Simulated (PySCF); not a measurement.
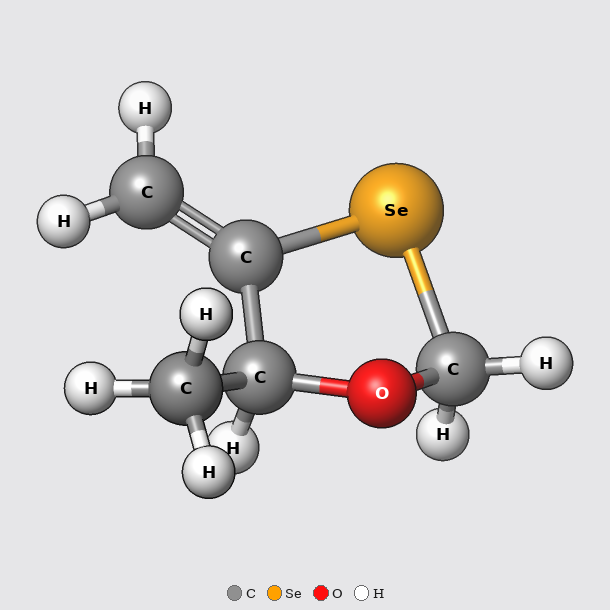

The geometry was computed by an optimisation with GFN2-xTB. No frequency run is at hand to confirm it as a minimum. Properties computed with B3LYP/pcJ-1 (pcSseg-1 on Se), gas phase (PySCF 2.14.0).

Question: What is the dipole moment?

Answer: 1.25 D.

Question: Estimate the HOMO energy (Kohn–Sham orbital).

Answer: −5.79 eV.

Question: Estimate the HOMO–LUMO gap.

Answer: 5.36 eV.

The geometry is semi-empirical. Around Se such bond lengths and angles can be off by a tenth of an ångström or more and by several degrees, and values that hang on the shape move with them.

Timing: the PySCF run behind this (15 atoms in its input) took 1.9 min of wall time on one thread of Intel Xeon at 2.7 GHz, with a peak memory of 1.2 GiB. The host was shared with other jobs, which can slow a run.
